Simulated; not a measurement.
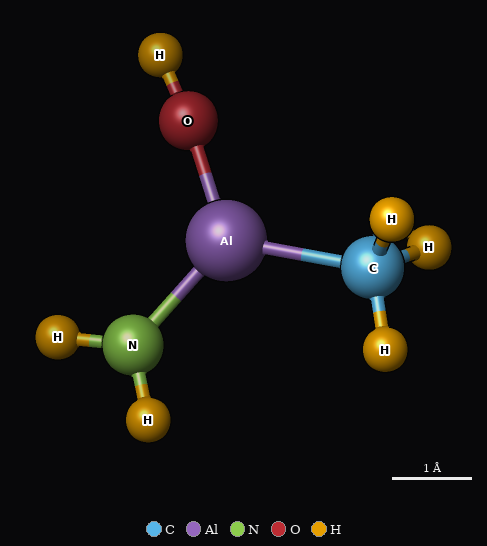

Fig. 1: The structure as given in the input (ball-and-stick view, seen at a tilt). Sticks mark near contacts. Bond lengths as drawn: Al–C 1.98 Å, Al–N 1.78 Å, Al–O 1.66 Å, C–H 1.09 Å, H–N 1.00 Å and H–O 0.94 Å.

Geometry relaxation, with input and output: CH6AlNO (charge +1)

System: CH6AlNO, charge +1, multiplicity 2.
Method: HF/3-21G, UHF.

The geometry was optimised with HF/3-21G.

**Log**
```
The last accepted step is kept in runs//last_step.txt (removed where the run ends without a failure and the disk answers)
Functional definition: HF
  name "HF"
  exchange = exact_x
  correlation = 0
654 factors; integrals over basis functions are off by at most 5.3e-4 eV
mean field evaluation 1: about -11155.2387 eV, gradient 3.9e1 eV
mean field evaluation 2: about -11155.3341 eV, gradient 3.9e1 eV
mean field evaluation 4: about -11160.8903 eV, gradient 2.4e0 eV
mean field evaluation 8: about -11160.9514 eV, gradient 1.5e-1 eV
mean field evaluation 16: about -11154.6112 eV, gradient 2.6e1 eV
mean field evaluation 32: about -11158.8063 eV, gradient 2.9e0 eV
mean field -11160.95176219 eV, -410.1574120958 hartree, gradient 2.4e-5 eV, S^2 0.756901; 0 other end points of the search recorded, 0 dependent functions left out
the calculation of the forces begins
reference -11160.95176219 eV, -410.1574120958 hartree; 20, 19 occupied and 32, 33 virtual orbitals, 654 factors
relax step   1: F+E_penalty+E_count = -11160.95176219 eV  Δ(F+E_penalty+E_count) = +0.000e0 eV  max|allowed force component| = 5.522e0 eV/Å  Δτ_max = 0.0000 Å  (72 SCF iters, accepted)
these checks for a lower state are left out or cut short: starts, cluster_reference, orbital_swaps, neighbouring_geometries, increment
654 factors; integrals over basis functions are off by at most 5.4e-4 eV
mean field -11161.40009124 eV, -410.1738878844 hartree, gradient 5.0e-6 eV, S^2 0.757597; 0 other end points of the search recorded, 0 dependent functions left out
the calculation of the forces begins
reference -11161.40009124 eV, -410.1738878844 hartree; 20, 19 occupied and 32, 33 virtual orbitals, 654 factors
relax step   2: F+E_penalty+E_count = -11161.40009124 eV  Δ(F+E_penalty+E_count) = -4.483e-1 eV  max|allowed force component| = 2.526e0 eV/Å  Δτ_max = 0.1170 Å  (42 SCF iters, accepted)
these checks for a lower state are left out or cut short: starts, cluster_reference, orbital_swaps, neighbouring_geometries, increment
654 factors; integrals over basis functions are off by at most 5.3e-4 eV
mean field -11161.50594035 eV, -410.1777777672 hartree, gradient 5.2e-6 eV, S^2 0.757814; 0 other end points of the search recorded, 0 dependent functions left out
the calculation of the forces begins
reference -11161.50594035 eV, -410.1777777672 hartree; 20, 19 occupied and 32, 33 virtual orbitals, 654 factors
relax step   3: F+E_penalty+E_count = -11161.50594035 eV  Δ(F+E_penalty+E_count) = -1.058e-1 eV  max|allowed force component| = 9.025e-1 eV/Å  Δτ_max = 0.0856 Å  (46 SCF iters, accepted)
these checks for a lower state are left out or cut short: starts, cluster_reference, orbital_swaps, neighbouring_geometries, increment
654 factors; integrals over basis functions are off by at most 5.2e-4 eV
mean field evaluation 64: about -11161.4757 eV, gradient 1.7e-2 eV
mean field -11161.47574637 eV, -410.1766681589 hartree, gradient 7.7e-5 eV, S^2 0.759620; 0 other end points of the search recorded, 0 dependent functions left out
the calculation of the forces begins
reference -11161.47574637 eV, -410.1766681589 hartree; 20, 19 occupied and 32, 33 virtual orbitals, 654 factors
relax step   4: F+E_penalty+E_count = -11161.47574637 eV  Δ(F+E_penalty+E_count) = +3.019e-2 eV  max|allowed force component| = 2.026e0 eV/Å  Δτ_max = 0.1530 Å  (39 SCF iters, rejected (line search))
these checks for a lower state are left out or cut short: starts, cluster_reference, orbital_swaps, neighbouring_geometries, increment
654 factors; integrals over basis functions are off by at most 5.3e-4 eV
mean field -11161.60036801 eV, -410.1812479198 hartree, gradient 5.1e-6 eV, S^2 0.758350; 0 other end points of the search recorded, 0 dependent functions left out
the calculation of the forces begins
reference -11161.60036801 eV, -410.1812479198 hartree; 20, 19 occupied and 32, 33 virtual orbitals, 654 factors
relax step   5: F+E_penalty+E_count = -11161.60036801 eV  Δ(F+E_penalty+E_count) = -9.443e-2 eV  max|allowed force component| = 2.101e-1 eV/Å  Δτ_max = 0.0759 Å  (45 SCF iters, accepted)
these checks for a lower state are left out or cut short: starts, cluster_reference, orbital_swaps, neighbouring_geometries, increment
654 factors; integrals over basis functions are off by at most 5.3e-4 eV
mean field -11161.61578521 eV, -410.1818144917 hartree, gradient 4.4e-6 eV, S^2 0.758306; 0 other end points of the search recorded, 0 dependent functions left out
the calculation of the forces begins
reference -11161.61578521 eV, -410.1818144917 hartree; 20, 19 occupied and 32, 33 virtual orbitals, 654 factors
relax step   6: F+E_penalty+E_count = -11161.61578521 eV  Δ(F+E_penalty+E_count) = -1.542e-2 eV  max|allowed force component| = 9.320e-2 eV/Å  Δτ_max = 0.0577 Å  (40 SCF iters, accepted)
these checks for a lower state are left out or cut short: starts, cluster_reference, orbital_swaps, neighbouring_geometries, increment
654 factors; integrals over basis functions are off by at most 5.3e-4 eV
mean field -11161.61771091 eV, -410.1818852598 hartree, gradient 4.9e-6 eV, S^2 0.758288; 0 other end points of the search recorded, 0 dependent functions left out
the calculation of the forces begins
reference -11161.61771091 eV, -410.1818852598 hartree; 20, 19 occupied and 32, 33 virtual orbitals, 654 factors
relax step   7: F+E_penalty+E_count = -11161.61771091 eV  Δ(F+E_penalty+E_count) = -1.926e-3 eV  max|allowed force component| = 1.299e-1 eV/Å  Δτ_max = 0.0320 Å  (45 SCF iters, accepted)
these checks for a lower state are left out or cut short: starts, cluster_reference, orbital_swaps, neighbouring_geometries, increment
654 factors; integrals over basis functions are off by at most 5.3e-4 eV
mean field evaluation 96: about -11161.4608 eV, gradient 4.1e-3 eV
mean field -11161.61854062 eV, -410.1819157509 hartree, gradient 5.0e-6 eV, S^2 0.758282; 0 other end points of the search recorded, 0 dependent functions left out
the calculation of the forces begins
reference -11161.61854062 eV, -410.1819157509 hartree; 20, 19 occupied and 32, 33 virtual orbitals, 654 factors
relax step   8: F+E_penalty+E_count = -11161.61854062 eV  Δ(F+E_penalty+E_count) = -8.297e-4 eV  max|allowed force component| = 1.201e-2 eV/Å  Δτ_max = 0.0169 Å  (45 SCF iters, accepted)
these checks for a lower state are left out or cut short: starts, cluster_reference, orbital_swaps, neighbouring_geometries, increment
654 factors; integrals over basis functions are off by at most 5.3e-4 eV
mean field -11161.61856750 eV, -410.1819167388 hartree, gradient 2.7e-5 eV, S^2 0.758290; 0 other end points of the search recorded, 0 dependent functions left out
the calculation of the forces begins
reference -11161.61856750 eV, -410.1819167388 hartree; 20, 19 occupied and 32, 33 virtual orbitals, 654 factors
relax step   9: F+E_penalty+E_count = -11161.61856750 eV  Δ(F+E_penalty+E_count) = -2.688e-5 eV  max|allowed force component| = 8.757e-3 eV/Å  Δτ_max = 0.0038 Å  (31 SCF iters, accepted)
654 factors; integrals over basis functions are off by at most 5.3e-4 eV
mean field evaluation 128: about -11157.9026 eV, gradient 2.6e0 eV
```

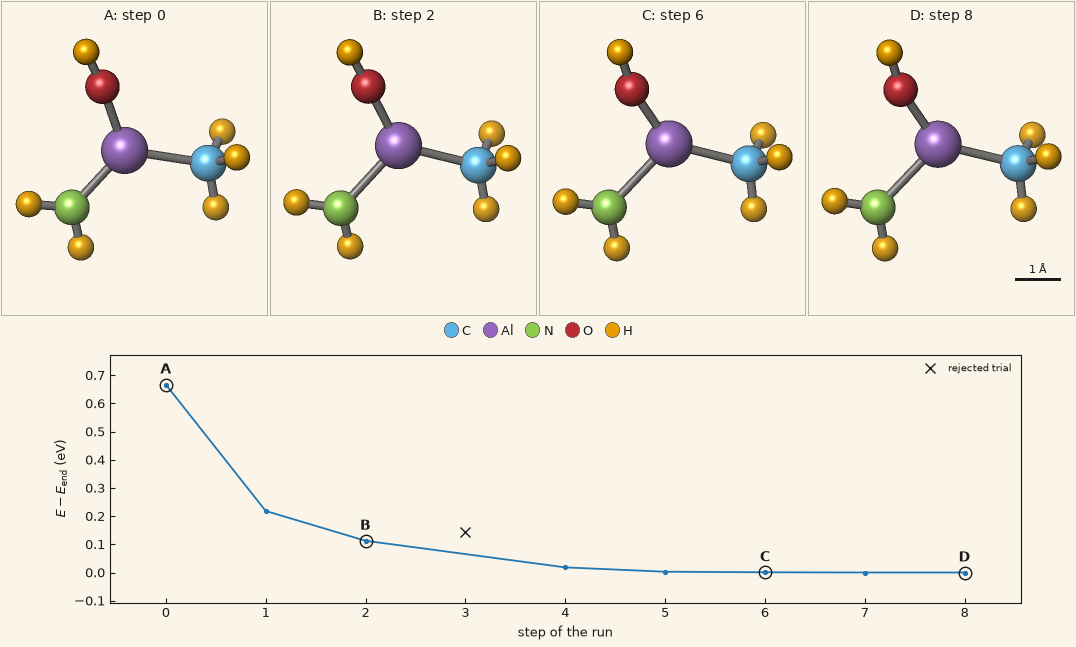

Fig. 2: Frames of the relaxation (ball-and-stick view, seen at a tilt) above the curves, on which the letters mark them (the first geometry is step 0 here and step 1 in the log).

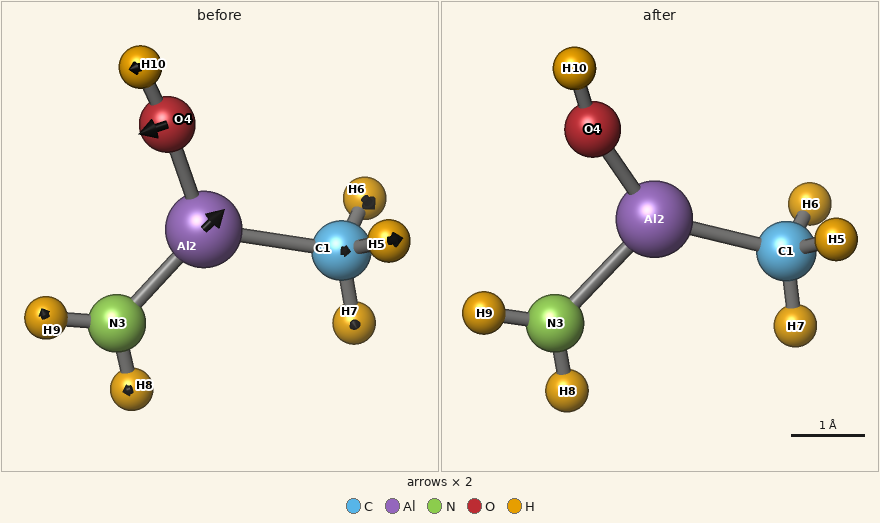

Fig. 3: Before (left) and after (right) the relaxation, at one scale (ball-and-stick view, seen at a tilt). The black arrows give the displacements, magnified 2 times. O4 moves most after the best rigid fit: 0.21 Å. By element the largest moves are O 0.21 Å, Al 0.20 Å, H 0.13 Å, C 0.07 Å, N 0.03 Å. Among the contacts that change: Al2–N3 1.776 → 1.999 Å, C1–Al2 1.978 → 1.944 Å, Al2–O4 1.658 → 1.632 Å, N3–H8 1.003 → 1.019 Å. Among the angles that change: C1–Al2–O4 120.9° → 140.0°, N3–Al2–O4 118.7° → 103.9°, Al2–O4–H10 174.6° → 163.6°. After 8 geometry steps the energy has fallen by 0.667 eV. The largest force component goes from 5.5 to 0.0088 eV/Å. The line search rejected the trial step at point 3 (counted from 0) and went back. (Atoms are counted from 1 in the order of the input.)

```
mean field -11161.61856750 eV, -410.1819167388 hartree, gradient 2.7e-5 eV, S^2 0.758290; 1 other end points of the search recorded, 0 dependent functions left out
the calculation of the forces begins
reference -11161.61856750 eV, -410.1819167388 hartree; 20, 19 occupied and 32, 33 virtual orbitals, 654 factors
Total energy: -11161.61856750 eV, -410.1819167388 hartree
Atom 0 at    -1.288954     1.094829    -0.085984 Å, force    -0.001653     0.001058     0.000200 eV/Å
Atom 1 at     0.374176     0.097543    -0.223058 Å, force     0.008757    -0.003250    -0.001356 eV/Å
Atom 2 at     0.446734    -1.632017     0.775626 Å, force     0.000726    -0.000251    -0.000144 eV/Å
Atom 3 at     1.841766     0.204558    -0.928230 Å, force    -0.005413    -0.000854     0.002703 eV/Å
Atom 4 at    -1.678321     1.310774    -1.077969 Å, force    -0.000934     0.000879    -0.002707 eV/Å
Atom 5 at    -1.117695     2.050750     0.403297 Å, force     0.000201     0.002227     0.001178 eV/Å
Atom 6 at    -2.067214     0.578290     0.466570 Å, force    -0.003005    -0.001235     0.001637 eV/Å
Atom 7 at    -0.298833    -2.033957     1.341704 Å, force    -0.000884    -0.000223     0.000747 eV/Å
Atom 8 at     1.279086    -2.221293     0.762805 Å, force     0.000241     0.001684    -0.001323 eV/Å
Atom 9 at     2.592257     0.499221    -1.431661 Å, force     0.001965    -0.000034    -0.000936 eV/Å
Dipole moment:     0.077984    -0.795206     0.439423 e Å
```

**Trajectory as extended XYZ (Å, eV, eV/Å), 9 frames, from step=1 to step=9**
```
10
Properties=species:S:1:pos:R:3:forces:R:3 step=1 energy=-11160.95176
C    -1.2318    1.0544   -0.0850   -0.0263  -0.6643   0.3987
Al    0.3894   -0.0790   -0.1201    0.1237   5.5219  -3.2683
N     0.4269   -1.6204    0.7612    0.2943  -2.9850   1.6118
O     1.7361    0.3861   -0.9681   -0.7666  -1.1145   0.9775
H    -1.6152    1.2166   -1.0905    0.1201  -0.0861   0.0209
H    -1.0123    2.0348    0.3333    0.1053  -0.1017  -0.0090
H    -2.0298    0.6132    0.5065   -0.1311   0.1659  -0.0399
H    -0.3342   -1.9883    1.3009   -0.7005  -0.2870   0.4667
H     1.2119   -2.2438    0.7884    0.7166  -0.5923   0.0383
H     2.5420    0.5751   -1.4237    0.2647   0.1432  -0.1967
10
Properties=species:S:1:pos:R:3:forces:R:3 step=2 energy=-11161.40009
C    -1.2777    1.0429   -0.0586    0.2118  -0.2601   0.0608
Al    0.3929    0.0179   -0.1782    0.1159   2.5257  -1.5194
N     0.4342   -1.6040    0.7484    0.2651  -1.7823   0.9238
O     1.7913    0.3647   -0.9792   -0.4304  -0.6442   0.5591
H    -1.6439    1.2007   -1.0695   -0.0727   0.0835  -0.0100
H    -1.0408    2.0197    0.3547   -0.0752   0.0763  -0.0203
H    -2.0919    0.6231    0.5276    0.1684  -0.0441  -0.0464
H    -0.3396   -1.9745    1.2951   -0.1630   0.0088   0.0647
H     1.2305   -2.2380    0.7770    0.1277  -0.0747  -0.0110
H     2.6279    0.4962   -1.4144   -0.1476   0.1111  -0.0013
10
Properties=species:S:1:pos:R:3:forces:R:3 step=3 energy=-11161.50594
C    -1.2814    1.0470   -0.0622    0.2218   0.3773  -0.2469
Al    0.3804    0.0459   -0.2251   -0.3029   0.8459  -0.6552
N     0.4187   -1.6654    0.6909    0.2800  -0.1709   0.9025
O     1.7952    0.3356   -0.9711    0.1178  -0.3421   0.1817
H    -1.6639    1.2457   -1.0686    0.0211  -0.0434   0.2222
H    -1.0524    2.0234    0.3758   -0.1186  -0.1696  -0.0621
H    -2.0781    0.6035    0.5143   -0.0817  -0.1454   0.1039
H    -0.3214   -1.9520    1.3288   -0.1654  -0.2311  -0.1501
H     1.2590   -2.2243    0.8206    0.0244  -0.2462  -0.2182
H     2.6269    0.4894   -1.4003    0.0034   0.1254  -0.0779
10
Properties=species:S:1:pos:R:3:forces:R:3 step=4 energy=-11161.47575 accepted=F
C    -1.2917    1.0877   -0.0638   -0.1328   0.5361  -0.4724
Al    0.3986    0.1528   -0.2114    0.0586  -0.1964   0.3901
N     0.4843   -1.5992    0.8122   -0.5256  -2.0260   0.0587
O     1.8285    0.3257   -0.9540    0.2652  -0.1453  -0.0736
H    -1.7338    1.1931   -1.0659    0.1225  -0.0655   0.3675
H    -1.1306    2.1124    0.2997   -0.0467  -0.4073  -0.0438
H    -2.0297    0.6140    0.5691   -0.0376  -0.0250   0.0989
H    -0.3569   -2.0603    1.2679    1.1980   0.9246  -0.4644
H     1.2548   -2.3237    0.7479   -0.8102   1.2987   0.1533
H     2.6595    0.4462   -1.3987   -0.0915   0.1063  -0.0143
10
Properties=species:S:1:pos:R:3:forces:R:3 step=5 energy=-11161.60037
C    -1.2885    1.0789   -0.0764    0.0167   0.1100   0.0177
Al    0.3922    0.1101   -0.2074   -0.0593   0.0668  -0.2101
N     0.4420   -1.6402    0.7586    0.1103  -0.0231   0.1846
O     1.8221    0.2974   -0.9600    0.0548  -0.1964   0.1309
H    -1.6823    1.2699   -1.0745    0.0345  -0.0189   0.0712
H    -1.1135    2.0509    0.3854   -0.0691  -0.0724  -0.0319
H    -2.0634    0.5750    0.4924    0.0265   0.0078   0.0018
H    -0.3168   -1.9992    1.3406    0.0644  -0.0190  -0.0937
H     1.2572   -2.2582    0.7675   -0.1360   0.0569  -0.0460
H     2.6340    0.4642   -1.4233   -0.0428   0.0882  -0.0245
10
Properties=species:S:1:pos:R:3:forces:R:3 step=6 energy=-11161.61578
C    -1.2844    1.0863   -0.0817   -0.0932   0.0122   0.0166
Al    0.3854    0.1020   -0.2265   -0.0051   0.0248  -0.0079
N     0.4431   -1.6324    0.7746    0.0505   0.0356  -0.0447
O     1.8399    0.2444   -0.9456    0.0194  -0.0822   0.0376
H    -1.6857    1.2929   -1.0713    0.0223  -0.0075  -0.0089
H    -1.1219    2.0486    0.3982    0.0325  -0.0038   0.0011
H    -2.0587    0.5714    0.4798    0.0371  -0.0100  -0.0074
H    -0.3144   -2.0147    1.3380   -0.0098  -0.0130   0.0129
H     1.2622   -2.2410    0.7702   -0.0218   0.0183   0.0000
H     2.6176    0.4912   -1.4327   -0.0319   0.0256   0.0008
10
Properties=species:S:1:pos:R:3:forces:R:3 step=7 energy=-11161.61771
C    -1.2872    1.0900   -0.0850   -0.0409  -0.0271   0.0064
Al    0.3779    0.0997   -0.2360   -0.0029  -0.0384   0.0450
N     0.4426   -1.6278    0.7754    0.0212   0.0347  -0.0622
O     1.8431    0.2129   -0.9414    0.1299   0.0346  -0.0513
H    -1.6899    1.3043   -1.0719    0.0025   0.0044  -0.0042
H    -1.1159    2.0457    0.4037    0.0025   0.0192   0.0049
H    -2.0568    0.5680    0.4765    0.0171   0.0176  -0.0153
H    -0.3098   -2.0202    1.3378   -0.0251  -0.0093   0.0263
H     1.2684   -2.2259    0.7699    0.0099   0.0051   0.0012
H     2.6106    0.5019   -1.4259   -0.1142  -0.0407   0.0492
10
Properties=species:S:1:pos:R:3:forces:R:3 step=8 energy=-11161.61854
C    -1.2885    1.0941   -0.0862   -0.0059   0.0008   0.0087
Al    0.3751    0.0972   -0.2248   -0.0050   0.0120  -0.0063
N     0.4456   -1.6309    0.7749    0.0007  -0.0048   0.0023
O     1.8428    0.2044   -0.9293   -0.0051  -0.0022   0.0068
H    -1.6817    1.3098   -1.0767    0.0048  -0.0027  -0.0043
H    -1.1173    2.0502    0.4028    0.0021  -0.0011  -0.0008
H    -2.0646    0.5766    0.4689   -0.0005   0.0018  -0.0016
H    -0.3009   -2.0322    1.3402   -0.0001  -0.0003   0.0004
H     1.2779   -2.2200    0.7637    0.0039  -0.0042   0.0003
H     2.5945    0.4995   -1.4304    0.0052   0.0006  -0.0054
10
Properties=species:S:1:pos:R:3:forces:R:3 step=9 energy=-11161.61857
C    -1.2890    1.0948   -0.0860   -0.0017   0.0011   0.0002
Al    0.3742    0.0975   -0.2231    0.0088  -0.0032  -0.0014
N     0.4467   -1.6320    0.7756    0.0007  -0.0003  -0.0001
O     1.8418    0.2046   -0.9282   -0.0054  -0.0009   0.0027
H    -1.6783    1.3108   -1.0780   -0.0009   0.0009  -0.0027
H    -1.1177    2.0507    0.4033    0.0002   0.0022   0.0012
H    -2.0672    0.5783    0.4666   -0.0030  -0.0012   0.0016
H    -0.2988   -2.0340    1.3417   -0.0009  -0.0002   0.0007
H     1.2791   -2.2213    0.7628    0.0002   0.0017  -0.0013
H     2.5923    0.4992   -1.4317    0.0020   0.0000  -0.0009
```

The run was set up as follows.

**The input**
```yaml
crystal:
  periodic: [false, false, false]
  atoms:
    - {symbol: C, position_ang: [-1.231755, 1.054397, -0.085015]}
    - {symbol: Al, position_ang: [0.389407, -0.079024, -0.120127]}
    - {symbol: "N", position_ang: [0.426855, -1.620367, 0.761204]}
    - {symbol: O, position_ang: [1.736113, 0.386102, -0.968079]}
    - {symbol: H, position_ang: [-1.615163, 1.216642, -1.090452]}
    - {symbol: H, position_ang: [-1.012291, 2.034753, 0.333347]}
    - {symbol: H, position_ang: [-2.029781, 0.613172, 0.506509]}
    - {symbol: H, position_ang: [-0.334206, -1.988288, 1.300949]}
    - {symbol: H, position_ang: [1.211861, -2.243833, 0.788432]}
    - {symbol: H, position_ang: [2.541961, 0.575146, -1.423669]}
basis:
  gaussian: {orbitals: 3-21G.json}
total_charge: 1
magnetization: {spin_polarized: true, initial_magnetization: 1}
hamiltonian: {xc: hf}
relax: {}
```

Command:
```bash
dft run molecule.yaml --threads 1 --pin off --max-ram 3480MiB --events-out events.jsonl --progress --plain --runs-dir runs
```

**Results in brief**

```json
{"quantity": "outcome", "value": "converged"}
{"quantity": "total energy", "value": "−410.181917 hartree"}
{"quantity": "basis functions", "value": "52"}
{"quantity": "largest force", "value": "0.009 eV/Å"}
{"quantity": "⟨S²⟩", "value": "0.758"}
{"quantity": "SCF solution under orbital rotations", "value": "stable"}
{"quantity": "hardware", "value": "1 thread of Arm Neoverse V1, 24 GiB of memory available, shared host"}
{"quantity": "wall time", "value": "13 s"}
{"quantity": "peak memory", "value": "0.13 GiB"}
```
